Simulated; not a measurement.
# Calculations on CH$_{5}$B and related structures

### Relaxation

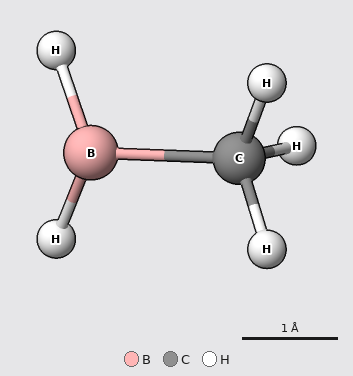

Starting structure of CH$_{5}$B. A ball-and-stick model, seen at a tilt.



All numbers below come from RKS PBE0-D4/def2-TZVP.

The input:
```yaml
crystal:
  periodic: [false, false, false]
  atoms:
    - {symbol: B, position_ang: [-0.941948, -0.440279, 1.118729]}
    - {symbol: C, position_ang: [-0.993180, 1.072591, 1.674741]}
    - {symbol: H, position_ang: [-2.005472, -0.858084, 0.702039]}
    - {symbol: H, position_ang: [-0.428570, -1.237676, 1.880226]}
    - {symbol: H, position_ang: [-1.642611, 1.104961, 2.554305]}
    - {symbol: H, position_ang: [-1.405144, 1.782719, 0.949625]}
    - {symbol: H, position_ang: [-0.013397, 1.447684, 1.989576]}
basis:
  gaussian: {orbitals: def2-TZVP}
hamiltonian: {xc: pbe0, dispersion: d4}
relax: {f_tol: 0.005, max_steps: 200}
```

Run as
```bash
dft run in.yaml --threads 4 --pin off --events-out ev --progress --plain --max-ram 9574MiB
```

**Predict the outcome.**

Over 5 geometry steps the energy falls by 63.0 kJ/mol. The largest force component goes from 3.4 to 0.0047 eV/Å. The largest move after the best rigid fit is that of B1, 0.25 Å. Largest moves by element: B 0.25 Å, H 0.11 Å, C 0.01 Å. Near-neighbour distances that change, for instance: B1–C2 1.613 → 1.548 Å, B1–H3 1.216 → 1.199 Å, C2–H5 1.094 → 1.105 Å. Among the angles between lasting bonds that change: H3–B1–H4 111.0° → 118.1°, C2–B1–H3 114.4° → 120.9°, B1–C2–H5 108.9° → 103.3°.

The structure at the end:

```xyz
7

B    -1.0895   -0.4363    1.3175
C    -0.9914    1.0679    1.6708
H    -1.9579   -0.8445    0.5991
H    -0.3406   -1.2338    1.8075
H    -1.6357    1.1624    2.5635
H    -1.4130    1.7479    0.9284
H    -0.0022    1.4083    1.9825
```

After the run, drawn alike:

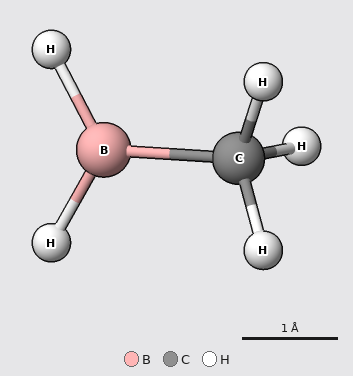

### Relaxation

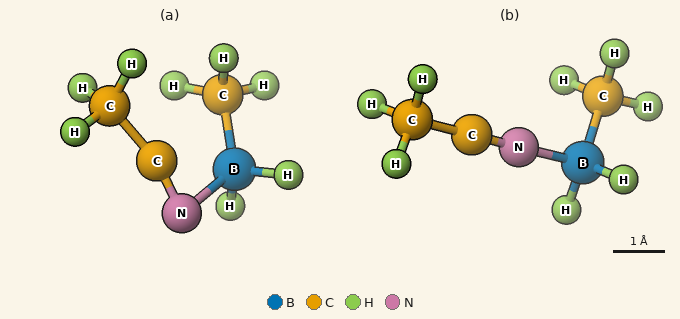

The structure of C₃H₈BN (started from a transition state, displaced along its imaginary mode) before (left) and after (right) a relaxation, at one scale.

The picture is a ball-and-stick view, seen at a tilt.

The calculation used an electronic-structure code, RKS PBE0-D4/def2-TZVP.

Input
```yaml
crystal:
  periodic: [false, false, false]
  atoms:
    - {symbol: B, position_ang: [-0.852148, -0.613693, 0.942522]}
    - {symbol: C, position_ang: [-0.431626, 0.890348, 0.870887]}
    - {symbol: H, position_ang: [-2.071200, -0.724971, 0.787203]}
    - {symbol: H, position_ang: [-0.459060, -1.111430, 2.000180]}
    - {symbol: N, position_ang: [-0.286616, -1.843444, -0.197126]}
    - {symbol: C, position_ang: [0.233927, -0.885037, -0.592121]}
    - {symbol: C, position_ang: [1.061345, -0.001005, -1.429931]}
    - {symbol: H, position_ang: [-0.971405, 1.321231, 1.711095]}
    - {symbol: H, position_ang: [-0.714620, 1.407604, -0.072965]}
    - {symbol: H, position_ang: [0.661089, 1.065694, 0.984684]}
    - {symbol: H, position_ang: [1.883568, 0.477765, -0.900786]}
    - {symbol: H, position_ang: [0.491969, 0.753778, -1.969093]}
    - {symbol: H, position_ang: [1.454880, -0.736837, -2.134750]}
basis:
  gaussian: {orbitals: def2-TZVP}
hamiltonian: {xc: pbe0, dispersion: d4}
relax: {f_tol: 0.005, max_steps: 200}
```

Launched with:
```bash
dft run in.yaml --threads 4 --pin off --events-out ev --progress --plain --max-ram 9574MiB
```

> What changed between the two?

After 18 accepted moves (20 points after the start) the energy has fallen by 32.2 kcal/mol. Largest force component: 1.7 eV/Å at the start, 0.0017 eV/Å at the end. The line search rejected the trial steps at points 6, 12 of the run, counted from 0. N5 moves most after the best rigid fit: 1.40 Å. By element the largest moves are N 1.40 Å, H 1.37 Å, C 1.03 Å, B 0.27 Å. Some distances before and after: B1–C6 1.900 → 2.696 Å, B1–N5 1.769 → 1.553 Å, B1–C2 1.563 → 1.613 Å, C6–C7 1.472 → 1.443 Å. Among the angles between lasting bonds that change: B1–N5–C6 77.8° → 178.9°, N5–C6–C7 160.4° → 179.6°, C2–B1–N5 123.6° → 108.3°. The run took 49 s on 4 threads of Arm Neoverse V2, with other jobs on the host.

### Reaction

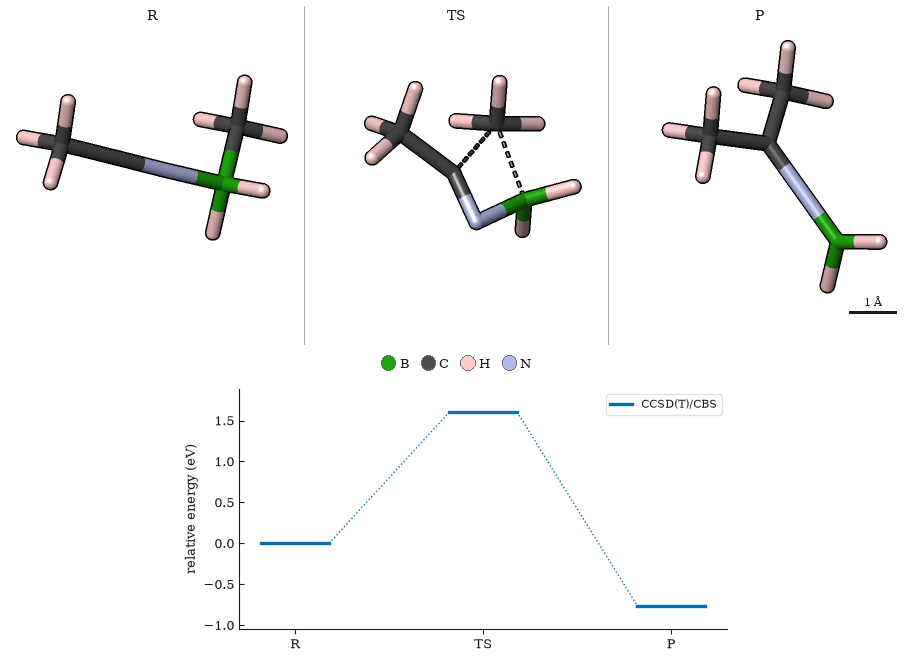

A reaction step of C3H8BN, with its energy diagram. Style: stick. Shown at a tilt. Dashed sticks mark bonds that form or break.

Stationary points at PBE0-D4/def2-TZVP, single-point energies with CCSD(T)/CBS (def2-TZVPP where no basis is named). The energies are electronic, without zero-point or thermal terms, and both ends are the relaxed geometries reached downhill from the saddle, with any fragments still in contact. CCSD(T)/CBS stands for a frozen-core estimate: MP2 correlation extrapolated from def2-TZVPP and def2-QZVPP, CCSD(T) minus MP2 from the smaller set.

> What happens, and what does it cost?

From R over the saddle to P, a bond forms: C–C (3.54 → 1.95 → 1.50 Å). A bond breaks: B–C (1.61 → 1.84 → 3.62 Å). The saddle has one imaginary mode, 440i cm⁻¹. The end R keeps a soft imaginary mode of 26i cm⁻¹, so it isn't quite a minimum. With CCSD(T)/CBS the barrier is 1.60 eV from R and 2.37 eV from P, and P lies 0.76 eV below R.
